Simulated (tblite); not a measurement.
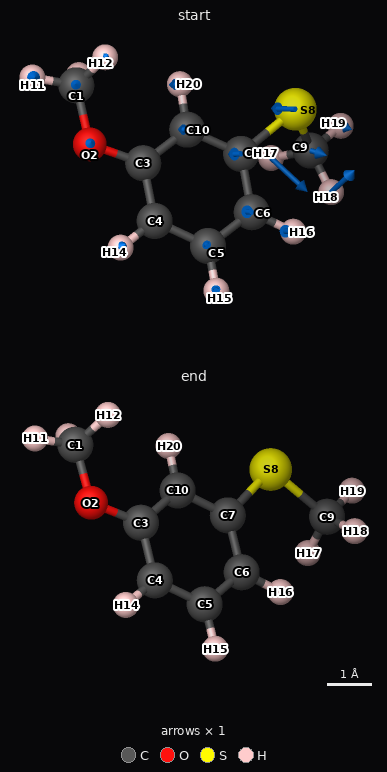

The structure of C$_{8}$H$_{10}$OS before (top) and after (bottom) a relaxation, at one scale. The blue arrows give the displacements, at their true length.

A ball-and-stick model, seen at a tilt.

Theory: GFN2-xTB geometry optimisation, gas phase (tblite 0.8.0). 

> What changed between the two?

The energy falls by 0.140 eV in 117 geometry steps. The largest move after the best rigid fit is that of an H atom, 1.18 Å. By element the largest moves are H 1.18 Å, S 0.89 Å, C 0.51 Å, O 0.25 Å. Some distances before and after: C–C 1.408 → 1.386 Å, C–H 1.098 → 1.078 Å, C–C 1.395 → 1.377 Å, C–H 1.111 → 1.095 Å. Bond angles that change, for instance: C–S–C 99.9° → 104.0°, S–C–C 118.8° → 115.5°, S–C–H 109.0° → 105.7°. Among other motions, torsion angles change about C–S by about 50°. The run took 0.96 s on 1 thread of Arm Neoverse V1, on a shared host.
